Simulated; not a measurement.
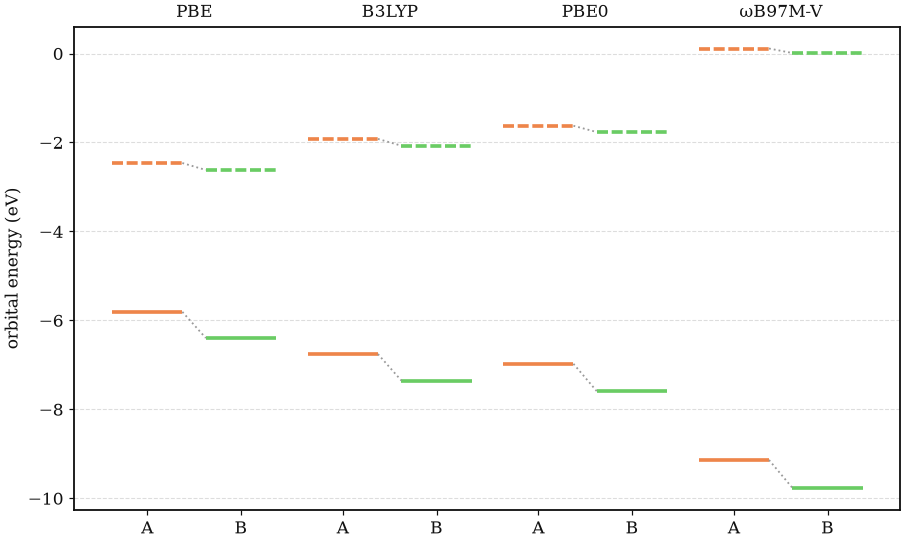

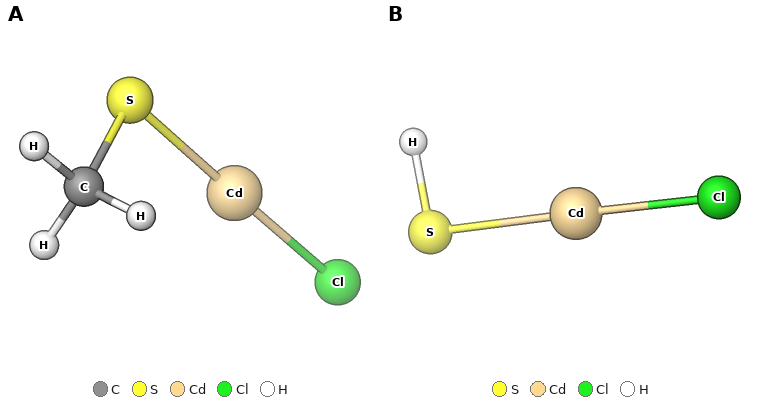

One change: A, CH₃CdClS (SMILES C[S][Cd][Cl]), becomes B, CdHSCl (SMILES [SH][Cd][Cl]). CH₃ on S is replaced by H. HOMO (solid) and LUMO (dashed) computed in def2-TZVPP at PBE0-D4/def2-TZVP geometries, both minima by their frequencies, gas phase. Empty levels above zero depend strongly on the basis.

> What does the change do to HOMO and LUMO?

PBE: the HOMO falls by 0.59 eV, the LUMO falls by 0.16 eV, and the separation goes from 3.35 to 3.78 eV. B3LYP: the HOMO falls by 0.60 eV, the LUMO falls by 0.15 eV, and the separation goes from 4.84 to 5.28 eV. PBE0: the HOMO falls by 0.62 eV, the LUMO falls by 0.14 eV, and the separation goes from 5.35 to 5.83 eV. ωB97M-V: the HOMO falls by 0.63 eV, the LUMO falls by 0.10 eV, and the separation goes from 9.25 to 9.78 eV.

> Do the functionals agree on the effect?

They agree on the direction for both levels; the HOMO shift lies between −0.63 and −0.59 eV and the LUMO shift between −0.16 and −0.10 eV, while the separations themselves differ by up to 6.0 eV between functionals.

Note: core potentials past krypton; one conformer of each flexible molecule.
